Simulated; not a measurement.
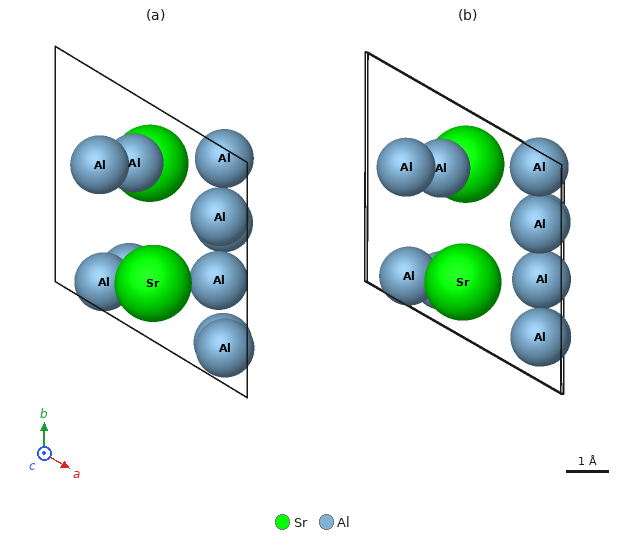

The structure of solid SrAl₅ (a generated structure, set up in P1) (coarse preliminary run) before (left) and after (right) a relaxation, at one scale.

Style: spheres-only. Shown: the cell of the calculation, reduced to other axes, along the c axis. Lengths and directions refer to the drawn axes.

Computed with an electronic-structure code, DFT PBE, scalar-relativistic, plane waves, PAW. Set-up: plane-wave cutoff 420 eV; k-point mesh 6 × 6 × 6; occupations gaussian; smearing width 0.2 eV; no spin polarisation; cell and atoms relaxed; force threshold 0.025 eV/Å; at most 60 steps.

What changed between the two?

Answer. The run was cut off at its time limit before the relaxation converged, so the last structure is only a point on the way. Over 2 geometry steps the energy falls by 80.0 meV per atom. The largest force component goes from 1.4 to 0.12 eV/Å. The pressure goes from 0.58 to −0.11 GPa. The largest move relative to the cell is that of an Al atom, 0.23 Å along [3 −2 −1]. By element the largest moves are Al 0.23 Å, Sr 0.18 Å. The volume changes by −1.7 %, with a 5.653 → 5.700 Å (+0.8 %), b 5.695 → 5.551 Å (−2.5 %), c 9.794 → 9.674 Å (−1.2 %), β 106.1° → 106.5°, γ 119.5° → 118.2°. Some distances before and after: Al–Al 3.181 → 2.738 Å, Al–Sr 3.637 → 3.250 Å, Al–Al 2.551 → 2.855 Å, Al–Al 3.108 → 2.816 Å. Among the angles between lasting bonds that change: Sr–Al–Sr 115.5° → 105.0°, Sr–Al–Sr 122.0° → 116.4°, Sr–Al–Sr 110.5° → 105.4°. The space group stays P1 (No. 1).

Time and hardware: the PBE cell relaxation behind this (12 atoms in its input) was stopped at its time limit after 6.8 min of wall time on one thread of Arm Neoverse V1, with a peak memory of 1 GiB. Launch command: `dft run input.yaml --threads 1 --pin off --max-ram 2048MiB --backend cpu --events-out ev --progress --plain --runs-dir out`. The host was shared, so the time is rough. The program was a development build.
